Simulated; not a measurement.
# Single-point calculation of Ga₃AsP₂

- system: Ga₃AsP₂ (I-4m2, 6 atoms in the cell)
- method: DFT, PBE, plane waves, PAW, no spin polarisation

The structure was made by a generator, so it may or may not be a known phase.

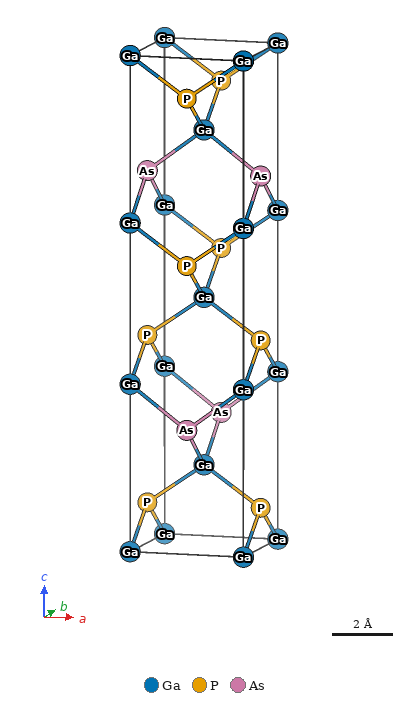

Figure 1. The structure as given in the input (ball-and-stick view of the cell 2 times as large as that of the calculation, set on its symmetry axes, seen slightly off an axis). An atom can appear more than once, as a periodic image. Near neighbours in the periodic cell (some may lie outside the picture): Ga has 4 P at 2.40 Å; Ga has 2 As at 2.46 Å and 2 P at 2.40 Å; P has 4 Ga at 2.40 Å; As has 4 Ga at 2.46 Å.

### Input
```yaml
crystal:
  lattice:
    - [-1.9739912281, 1.9739912281, 8.3791724388]
    - [1.9739912281, -1.9739912281, 8.3791724388]
    - [1.9739912281, 1.9739912281, -8.3791724388]
  atoms:
    - { symbol: Ga, position: [0.0, 0.0, 0.0] }
    - { symbol: Ga, position: [0.6625283089, 0.6625283089, 0.0] }
    - { symbol: Ga, position: [0.3374716911, 0.3374716911, 0.0] }
    - { symbol: P, position: [0.5813046539, 0.0813046539, 0.5] }
    - { symbol: P, position: [0.9186953461, 0.4186953461, 0.5] }
    - { symbol: As, position: [0.25, 0.75, 0.5] }
basis:
  ecutwfc: "600 eV"
  xc_grid: 3
kpoints:
  mp_grid: { grid: [10, 10, 10] }
hamiltonian:
  xc: pbe
scf:
  occupations: { method: fixed }
  mixing: { algorithm: broyden, beta: 0.1, ndim: 2 }
output:
  forces: true
  eigenvalues: true
  stress: true
```

Machine: 1 thread of Intel Xeon @ 2.50GHz (Skylake/Cascade Lake), 189 GiB of memory available, shared host.

Launch command:
```bash
dft run input.yaml --threads 1 --pin off --max-ram 2560MiB --backend cpu --events-out ev --progress --plain --runs-dir out
```

### Log
```
basis.fft_grid_basis auto: the FFT boxes are laid along the combinations [[1, 0, 1], [0, 1, 1], [0, 0, 1]] of the cell's own vectors, 3.948, 3.948 and 8.832 Å long. The dense box has 32×32×72 points. Along the cell's own vectors, as sized, it would have 72×72×72, 5.06 times as many. Of the 8 symmetry operations that the crystal satisfies within crystal.symmetry.tolerance (time reversal apart; of a slab, those that keep its plane) the dense box along the cell's own vectors carries 8, and the one as laid loses 6 of those. basis.fft_grid_basis: typed keeps the cell's own vectors: state it where this run's energies or levels are differenced outside the engine with another run's, or held beside a run that keeps those vectors.
Engine: dft, x86_64-unknown-linux-gnu
Pseudopotentials: kind: paw
Pseudopotential: Ga, paw, valence charge 13, recommended cutoff 420 eV (normal), Ga.paw
Pseudopotential: P, paw, valence charge 5, recommended cutoff 420 eV (normal), P.paw
Pseudopotential: As, paw, valence charge 15, recommended cutoff 420 eV (normal), As.paw
Functional definition: PBE
  parameter kappa = 0.804
  parameter beta = 0.06672455060314922
  exchange = pbe_x(kappa = kappa, mu = beta*pi^2/3)
  correlation = pbe_c(beta = beta)
Crystal: 6 atoms, lattice volume = 130.603 Å³
Basis set: ecut = 600 eV, 4337 PW (Γ), FFT grids on a1+a3, a2+a3, a3, exchange–correlation on 96×96×216 points (27 copies of the dense FFT grid, shifted against one another)
Bands: 39, of which v1, the nominal top of the filled ones, is band 32 counted from 1 (31 counted from 0)
Symmetry: 8 space group operations
Space group: I-4m2 (ITA 119), of the structure as read, at distance tolerance 5.1e-5 Å
k-points: 102 of 1000 (time reversal used)
Non-local potential: Ga, projectors of the file, l = 0: 2, l = 1: 2, l = 2: 3, l = 3: 1
Non-local potential: P, projectors of the file, l = 0: 2, l = 1: 2, l = 2: 2
Non-local potential: As, projectors of the file, l = 0: 2, l = 1: 2, l = 2: 3, l = 3: 1
PAW form: soft (Blöchl's): semilocal exchange-correlation on the pseudo side does not see the compensation charge
PAW one-centre angular grid: Ga, 590 points (default); XC on 64 Gauss nodes
PAW one-centre angular grid: P, 110 points (default); XC on 64 Gauss nodes
PAW one-centre angular grid: As, 590 points (default); XC on 64 Gauss nodes
Initial density: superposition of atomic densities (neutral atoms: chi_scale 0, normalization atom), corrected by the library's trained network
Initial wavefunctions: pseudopotential atomic-orbital guess
Functional: x = pbe(κ = 0.804, μ = 0.2195149727645171), c = pbe(β = 0.06672455060314922)
SCF iter   1: F=—  HF=-17718.945081 eV  |F-HF|=—  |Δ(HF+E_count)|=         —  Δρ=1.71e-3  dr2=6.06e-3  ethr=1.77e-3  ⟨swp⟩=5.1  Hψ=13964  notcnv=0  defer=436
preconditioner: auto → Resta (q_TF=auto, 2.422 Å⁻¹)  ε∞=3.9  [insulator: Δε(μ)=1.039 eV  Ē_g=14.037 eV  n_scr=34 (ndim 2)  ℏωp=23.9 eV  f_vac=0.037  ε∞_Penn≈3.9]
SCF iter   2: F=—  HF=-17718.940278 eV  |F-HF|=—  |Δ(HF+E_count)|=   4.80e-3  Δρ=1.37e-3  dr2=4.35e-3  ethr=9.46e-6  ⟨swp⟩=2.4  Hψ=7832  notcnv=0  defer=510  κ⁻¹=1.0e0(r=1)
SCF iter   3: F=—  HF=-17718.939939 eV  |F-HF|=—  |Δ(HF+E_count)|=   3.39e-4  Δρ=1.06e-3  dr2=2.58e-3  ethr=6.80e-6  ⟨swp⟩=1.0  Hψ=3785  notcnv=0  defer=397  κ⁻¹=3.4e-1(r=2)
automatic band count: iteration 3 solves 38 bands in place of 39: the levels show a gap, and the empty bands left out lie too high to hold charge; the band table lists the bands solved (type scf.n_extra_bands for more)
SCF iter   4: F=—  HF=-17718.939827 eV  |F-HF|=—  |Δ(HF+E_count)|=   1.12e-4  Δρ=4.21e-4  dr2=3.33e-4  ethr=4.03e-6  ⟨swp⟩=2.0  Hψ=5203  notcnv=0  defer=407  κ⁻¹=2.1e-4(r=2)
SCF iter   5: F=—  HF=-17718.939941 eV  |F-HF|=—  |Δ(HF+E_count)|=   1.14e-4  Δρ=1.67e-4  dr2=6.89e-5  ethr=5.20e-7  ⟨swp⟩=2.0  Hψ=7230  notcnv=0  defer=406  κ⁻¹=9.4e-2(r=2)
SCF iter   6: F=—  HF=-17718.940010 eV  |F-HF|=—  |Δ(HF+E_count)|=   6.92e-5  Δρ=1.42e-4  dr2=3.38e-5  ethr=1.08e-7  ⟨swp⟩=2.0  Hψ=4471  notcnv=0  defer=358  κ⁻¹=1.0e-1(r=2)
SCF iter   7: F=—  HF=-17718.940012 eV  |F-HF|=—  |Δ(HF+E_count)|=   2.23e-6  Δρ=1.30e-4  dr2=2.44e-5  ethr=5.28e-8  ⟨swp⟩=1.0  Hψ=3782  notcnv=0  defer=358  κ⁻¹=2.4e-2(r=2)
SCF iter   8: F=—  HF=-17718.940014 eV  |F-HF|=—  |Δ(HF+E_count)|=   1.76e-6  Δρ=5.54e-5  dr2=3.74e-6  ethr=3.82e-8  ⟨swp⟩=2.0  Hψ=7046  notcnv=0  defer=386  κ⁻¹=5.6e-2(r=2)
SCF iter   9: F=—  HF=-17718.940013 eV  |F-HF|=—  |Δ(HF+E_count)|=   5.32e-7  Δρ=4.92e-5  dr2=2.96e-6  ethr=5.85e-9  ⟨swp⟩=1.3  Hψ=3873  notcnv=0  defer=383  κ⁻¹=5.8e-3(r=2)
SCF iter  10: F=—  HF=-17718.940015 eV  |F-HF|=—  |Δ(HF+E_count)|=   1.69e-6  Δρ=3.16e-5  dr2=1.76e-6  ethr=4.63e-9  ⟨swp⟩=2.8  Hψ=6209  notcnv=0  defer=385  κ⁻¹=2.9e-2(r=2)
SCF iter  11: F=—  HF=-17718.940016 eV  |F-HF|=—  |Δ(HF+E_count)|=   1.27e-6  Δρ=2.72e-5  dr2=1.35e-6  ethr=2.75e-9  ⟨swp⟩=1.1  Hψ=3789  notcnv=0  defer=386  κ⁻¹=5.5e-2(r=2)
SCF iter  12: F=—  HF=-17718.940018 eV  |F-HF|=—  |Δ(HF+E_count)|=   2.19e-6  Δρ=1.89e-5  dr2=6.14e-7  ethr=2.11e-9  ⟨swp⟩=2.0  Hψ=5006  notcnv=0  defer=400  κ⁻¹=1.2e-2(r=2)
SCF iter  13: F=—  HF=-17718.940018 eV  |F-HF|=—  |Δ(HF+E_count)|=   2.03e-7  Δρ=1.36e-5  dr2=2.15e-7  ethr=9.59e-10  ⟨swp⟩=2.0  Hψ=7039  notcnv=0  defer=403  κ⁻¹=4.6e-1(r=2)
SCF iter  14: F=—  HF=-17718.940018 eV  |F-HF|=—  |Δ(HF+E_count)|=   3.49e-8  Δρ=1.22e-5  dr2=1.57e-7  ethr=1.56e-10  ⟨swp⟩=11.0  Hψ=20037  notcnv=0  κ⁻¹=1.5e-2(r=2)
SCF iter  15: F=-17718.940018 eV  HF=-17718.940018 eV  |F-HF|=5.16e-8  |Δ(HF+E_count)|=   1.09e-8  Δρ=5.56e-6  dr2=2.84e-8  ethr=1.56e-10  ⟨swp⟩=3.2  Hψ=15817  notcnv=0
SCF 1 converged in 15 iterations: F = -17718.940018 eV  dr2 = 2.84e-8
  greatest PAW one-centre occupation: 0.999 electrons in one spin orbital (limit 2), on the As atom at site 5 (counted from 0), in its partial waves of l = 2
```

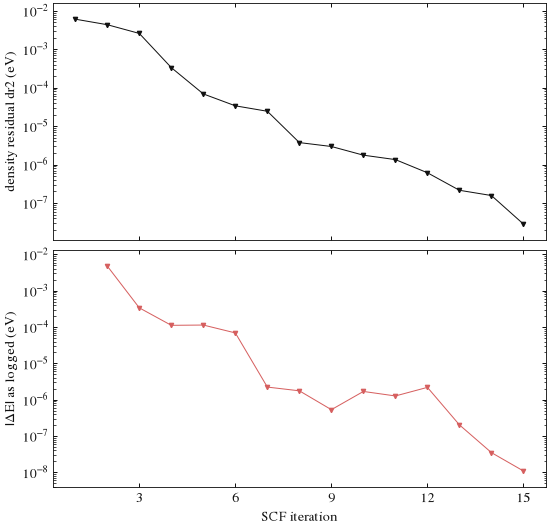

Figure 2. Convergence of the self-consistent field: density residual dr2 and size of the energy change against the SCF iteration. The residual falls at every step.

```
SCF converged after 15 iterations
Stability not checked: this state was not tested for a lower state beside it, because the mixer in use, unlike msr1, does not test its closes by its own steps (another_mixer; see scf.mixing.algorithm and scf.lower_state_search)
Free energy (F): -17718.940018 eV
Harris-Foulkes:  -17718.940018 eV  (|F-HF|=5.16e-8)
Internal energy: -17718.940018 eV  (E = F + TS)
E sigma→0 (E₀):  -17718.940018 eV
Fermi energy:    7.066115 eV
--- Per-component energies (eV) ---
  E_band       = -455.739707
  E_kinetic    = 588.553476
  E_local      = -8799.295485  (includes V_loc(G=0)·N_el)
  E_nonlocal   = 673.016075
  E_hartree    = 4237.954926
  E_xc         = -408.318856
  E_vxc        = -373.285747  (∫ρ·V_xc dr)
  E_paw        = -8942.553908  (= ΣΔE_a)
  E_vpaw       = -1020.641612  (= ΣTr[D̂ρ^β])
  E_aug_tail   = 0.000001  (compensation charges beyond the density's cutoff)
  E_ewald      = -5068.296248
  E_smearing   = -0.000000  (= −TS)
  E_closure    = 0.000000  (closes the sum)
  Σ components = -17718.940018   (vs F -17718.940018, Δ=0.00e0)
--- Forces (eV/Å), atoms counted from 1 ---
  atom   1  Ga    -0.00000000    -0.00000000     0.00000000
  atom   2  Ga    -0.00000000    -0.00000000    -0.00031705
  atom   3  Ga    -0.00000000    -0.00000000     0.00031705
  atom   4  P      0.00000000     0.00000000    -0.00007716
  atom   5  P      0.00000000     0.00000000     0.00007716
  atom   6  As     0.00000000     0.00000000     0.00000000
  max |Σ_I F_I| component: 3.62e-17 eV/Å
--- Stress (GPa, compression-positive) ---
       -0.003281      -0.000000       0.000000
       -0.000000      -0.003281       0.000000
        0.000000       0.000000       0.005734
  P = ⅓ Tr σ = -0.0003 GPa (-0.003 kbar)
--- Band table (eV; the first three rows and the last of 102) ---
  k-point 0: bands = ["-27.8234", "-27.8234", "-27.8187", "-27.8168", "-27.8090", "-7.6323", "-7.6062", "-7.5474", "-7.5474", "-7.5350", "-7.4986", "-7.4986", "-7.4972", "-7.4867", "-7.4867", "-7.4658", "-7.4597", "-7.4479", "-7.4380", "-7.4352", "-5.2875", "-3.7748", "-3.5537", "1.9237", "1.9942", "4.7195", "4.7195", "5.0676", "5.0676", "7.0186", "7.0661", "7.0661", "8.1111", "8.6634", "8.8310", "9.8015", "9.9112", "10.8694"]
  k-point 1: bands = ["-27.8235", "-27.8235", "-27.8184", "-27.8167", "-27.8091", "-7.6289", "-7.6049", "-7.5575", "-7.5446", "-7.5302", "-7.5023", "-7.5016", "-7.4957", "-7.4898", "-7.4889", "-7.4660", "-7.4563", "-7.4468", "-7.4394", "-7.4366", "-5.1282", "-3.6722", "-3.4502", "1.7403", "1.7960", "4.3369", "4.4987", "4.9060", "5.0208", "5.7904", "6.5987", "6.6372", "9.2639", "9.4676", "9.5940", "10.3261", "10.4436", "10.4678"]
  k-point 2: bands = ["-27.8236", "-27.8236", "-27.8178", "-27.8164", "-27.8092", "-7.6236", "-7.6057", "-7.5827", "-7.5384", "-7.5174", "-7.5044", "-7.5023", "-7.5012", "-7.4921", "-7.4853", "-7.4691", "-7.4495", "-7.4462", "-7.4413", "-7.4409", "-4.6673", "-3.3976", "-3.1742", "1.3106", "1.3509", "3.6283", "3.7760", "4.0415", "5.0877", "5.2469", "5.8052", "5.8386", "9.4964", "10.3852", "10.7294", "10.8044", "11.4110", "11.5893"]
  k-point 101: bands = ["-27.8234", "-27.8234", "-27.8187", "-27.8168", "-27.8090", "-7.6434", "-7.5729", "-7.5595", "-7.5442", "-7.5442", "-7.5094", "-7.5094", "-7.4982", "-7.4792", "-7.4792", "-7.4655", "-7.4566", "-7.4494", "-7.4399", "-7.4335", "-4.9080", "-4.7894", "-2.6269", "0.4220", "4.4321", "4.4321", "4.5259", "4.6841", "5.9060", "5.9060", "6.2930", "6.2930", "8.6859", "8.7490", "9.5012", "9.9757", "10.4030", "10.4403"]
```

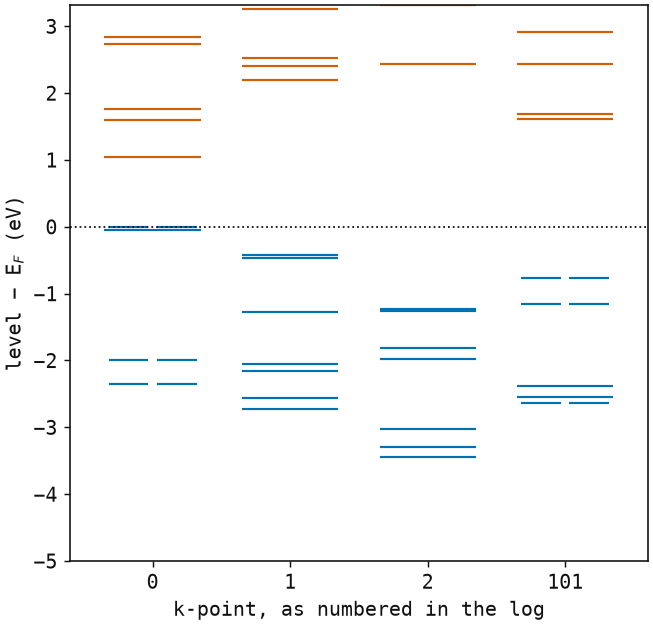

Figure 3. Kohn–Sham levels near the Fermi level (dotted) at the few k-points that the log prints; levels within 0.02 eV of each other stand side by side. Among these points the highest filled and lowest empty levels are 1.05 eV apart, which is the gap on the mesh.

### Summary

```csv
quantity,value
outcome,converged
space group (tolerance 0.01 Å),I-4m2 (119)
electrons treated,64
free energy,−17718.9400 eV
Fermi energy,7.066 eV
gap on the k-point mesh,1.05 eV
pressure,0.00 GPa
largest force (length of the vector),under 0.001 eV/Å
wall time,3.3 min
peak memory,0.9 GiB
```

### Notes

Settings chosen away from the usual ones: basis.ecutwfc set to 600 eV (from 420); basis.xc_grid set to 3; scf.mixing.algorithm set to broyden; scf.mixing.beta set to 0.1; scf.mixing.ndim set to 2.
